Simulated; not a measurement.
# Run report: CH2NSn, frequency calculation

System: CH2NSn, multiplicity 2.
Method: HF/3-21G, UHF.

The geometry was optimised with HF/3-21G. Figures and captions count atoms from 1; the log counts them from 0 in places.

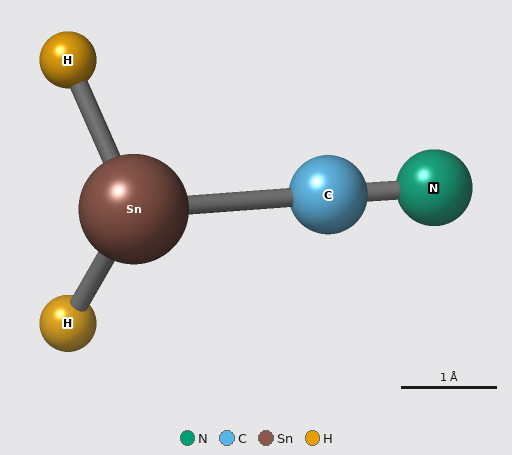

**Figure 1.** The structure (ball-and-stick view, seen at a tilt). Sticks mark near contacts. Bond lengths as drawn: C–N 1.15 Å, C–Sn 2.12 Å and H–Sn 1.73 Å.

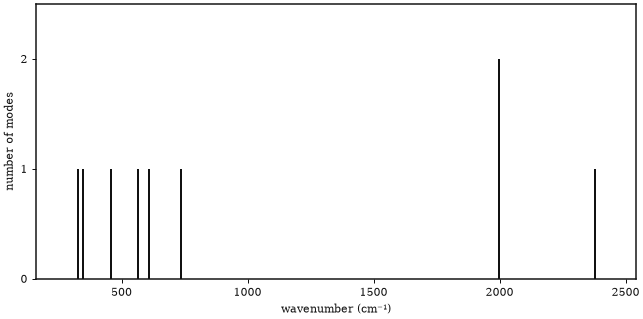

**Figure 2.** Harmonic vibrational wavenumbers from the force constants; neighbouring modes closer than 9 cm⁻¹ are counted in one stick. 9 modes from 326 to 2377 cm⁻¹, none imaginary.

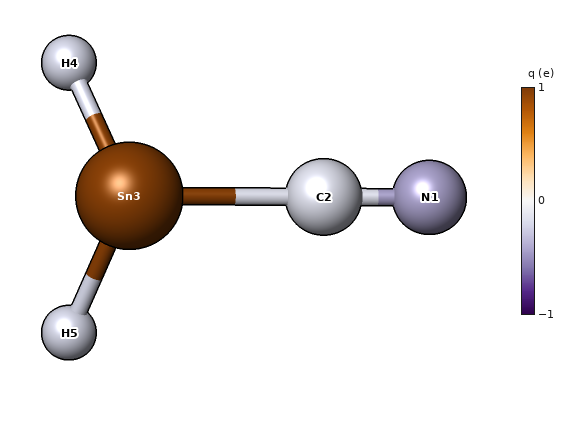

**Figure 3.** Mulliken charges, as the colour of each atom (ball-and-stick view, seen on its broad side; atoms are numbered from 1 in the order of the input; Mulliken charges depend strongly on the basis). By element: N −0.43, C −0.15, Sn +0.96 and H −0.19 e.

The input and output of the run follow.

Input file
```yaml
crystal:
  periodic: [false, false, false]
  atoms:
    - {symbol: N, position_ang: [0.827561, -1.534889, 1.677684]}
    - {symbol: C, position_ang: [0.526543, -0.871046, 0.792447]}
    - {symbol: Sn, position_ang: [0.013559, 0.324273, -0.878724]}
    - {symbol: H, position_ang: [-1.666758, 0.041887, -1.195194]}
    - {symbol: H, position_ang: [0.348996, 1.966275, -0.437512]}
basis:
  gaussian:
    orbitals: 3-21G.json
magnetization:
  spin_polarized: true
  initial_magnetization: 1
phonons:
  temperatures:
    t_min: 298.15
    t_max: 298.15
    t_step: 1
hamiltonian:
  xc: hf
```

Launched with:
```bash
dft run run.yaml --threads 1 --pin off --max-ram 3480MiB --events-out events.jsonl --progress --plain --runs-dir runs
```

Output
```
Functional definition: HF
  name "HF"
  exchange = exact_x
  correlation = 0
775 factors; integrals over basis functions are off by at most 8.3e-5 eV
mean field evaluation 1: about -165704.1563 eV, gradient 2.0e1 eV
mean field evaluation 2: about -165704.2520 eV, gradient 2.0e1 eV
mean field evaluation 4: about -165706.5249 eV, gradient 2.3e0 eV
mean field evaluation 8: about -165706.5967 eV, gradient 4.9e-2 eV
mean field evaluation 16: about -165706.0120 eV, gradient 2.9e0 eV
mean field evaluation 32: about -165706.5660 eV, gradient 3.2e-1 eV
mean field -165706.59666943 eV, -6089.6051076362 hartree, gradient 2.1e-5 eV, S^2 0.777111; 1 other end points of the search recorded, 0 dependent functions left out
the calculation of the forces begins
reference -165706.59666943 eV, -6089.6051076362 hartree; 33, 32 occupied and 22, 23 virtual orbitals, 775 factors
these checks for a lower state are left out or cut short: stability, starts, cluster_reference, orbital_swaps, neighbouring_geometries, increment
775 factors; integrals over basis functions are off by at most 8.3e-5 eV
mean field evaluation 64: about -165706.5959 eV, gradient 3.5e-1 eV
mean field -165706.59663638 eV, -6089.6051064215 hartree, gradient 1.7e-6 eV, S^2 0.777950; 0 other end points of the search recorded, 0 dependent functions left out
[... from here on the field's lines of each further geometry are left out, up to the last ...]
the calculation of the forces begins
reference -165706.59666365 eV, -6089.6051074237 hartree; 33, 32 occupied and 22, 23 virtual orbitals, 775 factors
these checks for a lower state are left out or cut short: stability, starts, cluster_reference, orbital_swaps, neighbouring_geometries, increment
775 factors; integrals over basis functions are off by at most 8.3e-5 eV
mean field -165706.59666377 eV, -6089.6051074281 hartree, gradient 2.5e-6 eV, S^2 0.777144; 0 other end points of the search recorded, 0 dependent functions left out
the calculation of the forces begins
reference -165706.59666377 eV, -6089.6051074281 hartree; 33, 32 occupied and 22, 23 virtual orbitals, 775 factors
Total energy: -165706.59666943 eV, -6089.6051076362 hartree
Atom 0 at     0.827561    -1.534889     1.677684 Å, force    -0.000162     0.000319    -0.000401 eV/Å
Atom 1 at     0.526543    -0.871046     0.792447 Å, force     0.000173    -0.000290     0.000304 eV/Å
Atom 2 at     0.013559     0.324273    -0.878724 Å, force    -0.000060    -0.000024     0.000168 eV/Å
Atom 3 at    -1.666758     0.041887    -1.195194 Å, force    -0.000016    -0.000049    -0.000051 eV/Å
Atom 4 at     0.348996     1.966275    -0.437512 Å, force     0.000066     0.000044    -0.000020 eV/Å
Dipole moment:    -0.120576     0.421157    -0.748896 e Å
Vibrations: 325.56 349.11 460.04 566.08 610.05 737.90 1996.30 2000.13 2376.91 cm⁻¹, zero-point energy 0.584094 eV
```

Key numbers

```csv
quantity,value
outcome,converged
total energy,−6089.605108 hartree
basis functions,55
largest force,0.001 eV/Å
⟨S²⟩,0.777
zero-point energy,0.021465 hartree
dipole moment,4.17 D
"wavenumbers, lowest and highest",326 and 2377 cm⁻¹
hardware,"1 thread of Arm Neoverse V1, 112 GiB of memory available, shared host"
wall time,44 s
peak memory,0.18 GiB
```
